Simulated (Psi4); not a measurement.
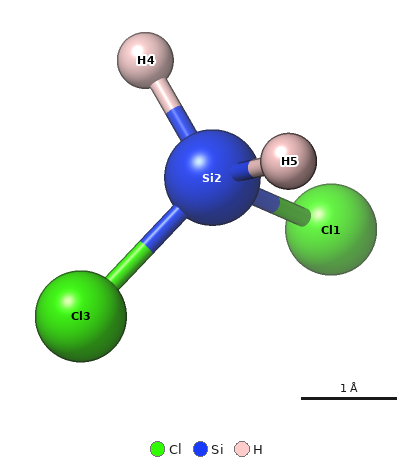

**Figure 1.** The structure as given in the input (ball-and-stick view, seen at a tilt; atoms are numbered from 1 in the order of the input). Bond lengths as drawn: Cl–Si 2.04 Å and H–Si 1.48 Å.

**Run report: SiH2Cl2, single-point calculation**

System: SiH2Cl2, SMILES Cl[SiH2]Cl.
Method: MP2/cc-pVDZ, RHF (Psi4 1.11).

The geometry comes from this level: PBE0-D4/def2-TZVP.

### Input file (cl2h2si.in)
```
memory 1600 MB

molecule {
  0 1
  Cl    -1.036100    -0.393400     1.609300
  Si     0.136800    -0.071700    -0.028900
  Cl    -0.799200     1.196800    -1.324000
  H      0.352000    -1.362200    -0.711200
  H      1.396500     0.556600     0.413400
  symmetry c1
}

set {
  basis cc-pVDZ
  scf_type df
  num_frozen_docc 15
  guess sadno
}

energy("mp2")
```

Run as:
```bash
psi4 -n 1 cl2h2si.in cl2h2si.out
```

### Output
```
Psi4 1.11 release

   => Loading Basis Set <=

    Name: CC-PVDZ
    Role: ORBITAL
    Keyword: BASIS

         ---------------------------------------------------------
                                   SCF
                              RHF Reference
                        1 Threads,   1525 MiB Core
         ---------------------------------------------------------

  ==> Geometry <==

    Molecular point group: c1
    Full point group: C1

    Geometry (in Angstrom), charge = 0, multiplicity = 1:

       Center              X                  Y                   Z               Mass
    ------------   -----------------  -----------------  -----------------  -----------------
         CL          -0.449802147562    -0.646337610799     1.520558629271    34.968852682000
         SI           0.723097852438    -0.324637610799    -0.117641370729    27.976926534650
         CL          -0.212902147562     0.943862389201    -1.412741370729    34.968852682000
         H            0.938297852438    -1.615137610799    -0.799941370729     1.007825032230
         H            1.982797852438     0.303662389201     0.324658629271     1.007825032230

  Running in c1 symmetry.

  Rotational constants: A =      0.47199  B =      0.08485  C =      0.07384 [cm^-1]
  Rotational constants: A =  14149.76769  B =   2543.71561  C =   2213.57312 [MHz]
  Nuclear repulsion =  191.963420987880852

  Charge       = 0
  Multiplicity = 1
  Electrons    = 50
  Nalpha       = 25
  Nbeta        = 25

  ==> Algorithm <==

  SCF Algorithm Type is DF.
  DIIS enabled.
  MOM disabled.
  Fractional occupation disabled.
  Guess Type is SADNO.
  Energy threshold   = 1.00e-08
  Density threshold  = 1.00e-08
  Integral threshold = 1.00e-12

  ==> Primary Basis <==

  Basis Set: CC-PVDZ
    Blend: CC-PVDZ
    Number of shells: 30
    Number of basis functions: 64
    Number of Cartesian functions: 67
    Spherical Harmonics?: true
    Max angular momentum: 2

   => Loading Basis Set <=

    Name: (CC-PVDZ AUX)
    Role: JKFIT
    Keyword: DF_BASIS_SCF

  ==> Integral Setup <==

  DFHelper Memory: AOs need 0.013 GiB; user supplied 1.118 GiB.
  SCF_SUBTYPE=INCORE selected. In-core MEM_DF algorithm will be used.
  Using in-core AOs.

  ==> MemDFJK: Density-Fitted J/K Matrices <==

    J tasked:                   Yes
    K tasked:                   Yes
    wK tasked:                   No
    Memory [MiB]:              1144
    Algorithm:                 Core
    Schwarz Cutoff:           1E-12
    Mask sparsity (%):       0.0000
    Fitting Condition:        1E-10

   => Auxiliary Basis Set <=

  Basis Set: (CC-PVDZ AUX)
    Blend: CC-PVDZ-JKFIT
    Number of shells: 126
    Number of basis functions: 382
    Number of Cartesian functions: 440
    Spherical Harmonics?: true
    Max angular momentum: 3

  Minimum eigenvalue in the overlap matrix is 1.2419719569E-02.
  Reciprocal condition number of the overlap matrix is 3.3648598706E-03.
    Using symmetric orthogonalization.

  ==> Pre-Iterations <==

   -------------------------------------------------------
    Irrep   Nso     Nmo     Nalpha   Nbeta   Ndocc  Nsocc
   -------------------------------------------------------
     A         64      64      25      25      25       0
   -------------------------------------------------------
    Total      64      64      25      25      25       0
   -------------------------------------------------------

  ==> Iterations <==

                           Total Energy        Delta E     RMS |[F,P]|

   @DF-RHF iter   1: -1208.55310797858806   -1.20855e+03   2.19855e-02 DIIS/ADIIS
   @DF-RHF iter   2: -1209.13567764209893   -5.82570e-01   4.77897e-03 DIIS/ADIIS
   @DF-RHF iter   3: -1209.19315536708905   -5.74777e-02   1.56928e-03 DIIS/ADIIS
   @DF-RHF iter   4: -1209.19978814661499   -6.63278e-03   2.26366e-04 DIIS/ADIIS
   @DF-RHF iter   5: -1209.20007231294812   -2.84166e-04   5.12428e-05 DIIS
   @DF-RHF iter   6: -1209.20008350979629   -1.11968e-05   8.57054e-06 DIIS
   @DF-RHF iter   7: -1209.20008386321456   -3.53418e-07   1.57637e-06 DIIS
   @DF-RHF iter   8: -1209.20008387674147   -1.35269e-08   4.24924e-07 DIIS
   @DF-RHF iter   9: -1209.20008387787811   -1.13664e-09   1.11751e-07 DIIS
   @DF-RHF iter  10: -1209.20008387796997   -9.18590e-11   2.28398e-08 DIIS
   @DF-RHF iter  11: -1209.20008387797270   -2.72848e-12   2.84370e-09 DIIS
  Energy and wave function converged.

  ==> Post-Iterations <==

    Orbital Energies [Eh]
    ---------------------

    Doubly Occupied:

       1A   -104.837747     2A   -104.837742     3A    -68.878446
       4A    -10.567206     5A    -10.567195     6A     -8.034267
       7A     -8.034259     8A     -8.031630     9A     -8.031622
      10A     -8.031567    11A     -8.031559    12A     -6.220782
      13A     -4.328041    14A     -4.326820    15A     -4.325565
      16A     -1.130199    17A     -1.100813    18A     -0.734522
      19A     -0.565344    20A     -0.560044    21A     -0.557754
      22A     -0.482464    23A     -0.482301    24A     -0.465918
      25A     -0.453751

    Virtual:

      26A      0.137937    27A      0.142483    28A      0.184439
      29A      0.201153    30A      0.387938    31A      0.392088
      32A      0.406711    33A      0.418553    34A      0.462944
      35A      0.470474    36A      0.550364    37A      0.550682
      38A      0.577117    39A      0.713445    40A      0.751900
      41A      0.767747    42A      0.806928    43A      0.837005
      44A      0.911976    45A      0.933700    46A      0.939024
      47A      0.967776    48A      0.971784    49A      1.005281
      50A      1.054836    51A      1.068963    52A      1.075053
      53A      1.079353    54A      1.106189    55A      1.147294
      56A      1.240889    57A      1.511213    58A      1.538356
      59A      1.589199    60A      1.723883    61A      1.772344
      62A      1.857788    63A      2.143375    64A      2.253052

    Final Occupation by Irrep:
              A
    DOCC [    25 ]
    NA   [    25 ]
    NB   [    25 ]

  @DF-RHF Final Energy: -1209.20008387797270

   => Energetics <=

    Nuclear Repulsion Energy =            191.9634209878808520
    One-Electron Energy =               -2055.0918939790999502
    Two-Electron Energy =                 653.9283891132462259
    Total Energy =                      -1209.2000838779727019

Computation Completed

Properties will be evaluated at   0.000000,   0.000000,   0.000000 [a0]

Properties computed using the SCF density matrix

 Multipole Moments:

 ------------------------------------------------------------------------------------
     Multipole            Electronic (a.u.)      Nuclear  (a.u.)        Total (a.u.)
 ------------------------------------------------------------------------------------

 L = 1.  Multiply by 2.5417464519 to convert [e a0] to [Debye]
 Dipole X            :         -2.8001741            3.3608640            0.5606898
 Dipole Y            :          1.2572649           -1.5089095           -0.2516446
 Dipole Z            :          0.4555231           -0.5468273           -0.0913042
 Magnitude           :                                                    0.6213168

 ------------------------------------------------------------------------------------

	total time  =          3 seconds =       0.05 minutes

  //>>>>>>>>>>>>>>>>>>>>>>>>>>>>>>>>>>>//
  //               DFMP2               //
  //<<<<<<<<<<<<<<<<<<<<<<<<<<<<<<<<<<<//

   => Loading Basis Set <=

    Name: (CC-PVDZ AUX)
    Role: RIFIT
    Keyword: DF_BASIS_MP2

	 --------------------------------------------------------
	                          DF-MP2
	      2nd-Order Density-Fitted Moller-Plesset Theory
	              RMP2 Wavefunction,   1 Threads

	 --------------------------------------------------------

   => Auxiliary Basis Set <=

  Basis Set: (CC-PVDZ AUX)
    Blend: CC-PVDZ-RI
    Number of shells: 84
    Number of basis functions: 256
    Number of Cartesian functions: 300
    Spherical Harmonics?: true
    Max angular momentum: 3

	 --------------------------------------------------------
	                 NBF =    64, NAUX =   256
	 --------------------------------------------------------
	   CLASS    FOCC     OCC    AOCC    AVIR     VIR    FVIR
	   PAIRS      15      25      10      39      39       0
	 --------------------------------------------------------

	-----------------------------------------------------------
	 ==================> DF-MP2 Energies <====================
	-----------------------------------------------------------
	 Reference Energy          =   -1209.2000838779727019 [Eh]
	 Singles Energy            =      -0.0000000000000000 [Eh]
	 Same-Spin Energy          =      -0.0912775012757415 [Eh]
	 Opposite-Spin Energy      =      -0.2739101884302992 [Eh]
	 Correlation Energy        =      -0.3651876897060408 [Eh]
	 Total Energy              =   -1209.5652715676787921 [Eh]
	-----------------------------------------------------------
	 ================> DF-SCS-MP2 Energies <==================
	-----------------------------------------------------------
	 SCS Same-Spin Scale       =       0.3333333333333333 [-]
	 SCS Opposite-Spin Scale   =       1.2000000000000000 [-]
	 SCS Same-Spin Energy      =      -0.0304258337585805 [Eh]
	 SCS Opposite-Spin Energy  =      -0.3286922261163591 [Eh]
	 SCS Correlation Energy    =      -0.3591180598749396 [Eh]
	 SCS Total Energy          =   -1209.5592019378475470 [Eh]
	-----------------------------------------------------------

	total time  =          1 seconds =       0.02 minutes

    Psi4 run time: 0:00:04.19
```

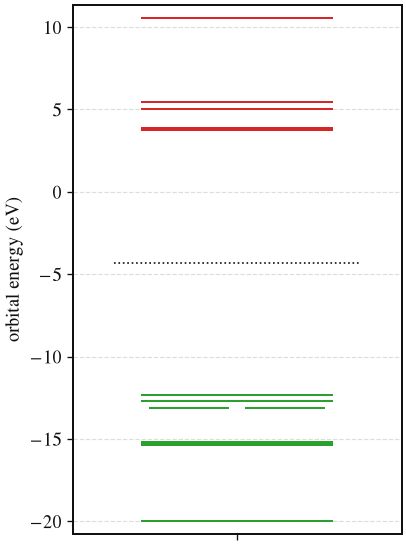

**Figure 2.** Orbital energies near the frontier (SCF reference); the dotted line parts filled from empty levels, and levels within 0.02 eV of each other stand side by side. Highest filled −12.35 eV, lowest empty 3.75 eV, 16.10 eV apart.

### Summary

```csv
quantity,value
outcome,converged
total energy,−1209.565272 hartree
SCF energy,−1209.200084 hartree
MP2 energy,−1209.565272 hartree
correlation energy,−0.365188 hartree
basis functions,64
HOMO of the SCF reference,−12.35 eV
LUMO of the SCF reference,3.75 eV
hardware,"1 thread of AMD EPYC 7571, 64 GiB of memory available, shared host"
wall time,6.6 s
peak memory,0.26 GiB
```
